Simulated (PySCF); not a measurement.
Run report: C6H6Gd (charge +2), single-point calculation

The run: single-point calculation of C6H6Gd, charge +2. Method and program: RKS PBE0, Gd lcecp-0-SVP with ECP54, C def2-SVP, H def2-SVP; non-relativistic Hamiltonian with a scalar-relativistic core potential; density fitting (PySCF 2.14.0).

It belongs to a series of runs on one base structure; here: finer grid at the relaxed geometry.

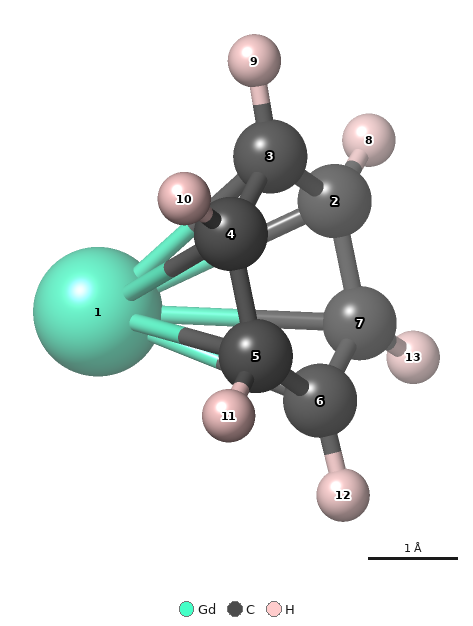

Fig. 1: The structure as given in the input (ball-and-stick view, seen at a tilt; atoms are numbered from 1 in the order of the input). Sticks mark near contacts. Bond lengths as drawn: C–C 1.41 Å, C–Gd 2.96 Å and C–H 1.10 Å.

**Key numbers**

| quantity | value |
| --- | --- |
| outcome | converged |
| total energy | −261.149347 hartree |
| HOMO | −17.01 eV |
| LUMO | −10.61 eV |
| largest force (length of the vector) | 0.002 eV/Å |
| hardware | 4 threads of Intel Xeon @ 2.70GHz, 189 GiB of memory available, shared host |
| wall time | 48 s (CPU time 3.2 min) |
| peak memory | 2.8 GiB |

**Input file**
```python
mol = gto.M(atom='''
Gd    -0.00000     0.00000    -1.00162
C      1.40672    -0.00000     1.60071
C      0.70336     1.21826     1.60071
C     -0.70336     1.21826     1.60071
C     -1.40672     0.00000     1.60071
C     -0.70336    -1.21826     1.60071
C      0.70336    -1.21826     1.60071
H      2.50112    -0.00000     1.64723
H      1.25056     2.16603     1.64723
H     -1.25056     2.16604     1.64723
H     -2.50112     0.00000     1.64723
H     -1.25056    -2.16603     1.64723
H      1.25056    -2.16604     1.64723''',
    basis={'Gd': 'lcecp-0-SVP', 'C': 'def2-SVP', 'H': 'def2-SVP'},
    ecp={'Gd': 'lcecp-0-SVP'},
    charge=2, spin=0)
mf = dft.RKS(mol, xc='PBE0')
mf.grids.atom_grid = (75, 302)  # f atoms: at least (60, 302), unpruned
mf = mf.density_fit()  # Gd AutoAux, C def2-universal-JKFIT, H def2-universal-JKFIT
mf.conv_tol = 1e-09; mf.max_cycle = 55
mf.kernel(dm0)
```

The script is an equivalent of the set-up of the self-consistent field. The run itself was carried out by a driver, which started from the orbitals of the step before it where there was one and computed the further properties.

Launch command:
```bash
OMP_NUM_THREADS=4 python <driver script>
```

**Log**
```
init E= -261.149347270416
  HOMO = -0.625012849496222  LUMO = -0.390045725541171  gap/eV = 6.39378
cycle= 1 E= -261.149347303523  delta_E= -3.31e-08  |g|= 3.88e-05  |ddm|= 0.00136
  HOMO = -0.625020183375591  LUMO = -0.390045492636557  gap/eV = 6.39399
cycle= 2 E= -261.149347303704  delta_E= -1.81e-10  |g|= 3.45e-05  |ddm|= 0.000126
  HOMO = -0.625016623094998  LUMO = -0.390045914547242  gap/eV = 6.39388
cycle= 3 E= -261.149347303993  delta_E= -2.89e-10  |g|= 7.62e-06  |ddm|= 4.53e-05
  HOMO = -0.625018258875763  LUMO = -0.390045843982074  gap/eV = 6.39393
Extra cycle  E= -261.149347303982  delta_E= 1.14e-11  |g|= 9.82e-06  |ddm|= 1.73e-05
converged SCF energy = -261.149347303982
```

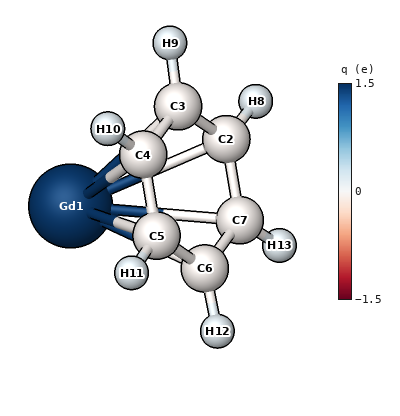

Fig. 2: Mulliken charges, as the colour of each atom (ball-and-stick view, seen at a tilt; atoms are numbered from 1 in the order of the input; Mulliken charges depend strongly on the basis). By element: Gd +1.43, C −0.05 and H +0.15 e.
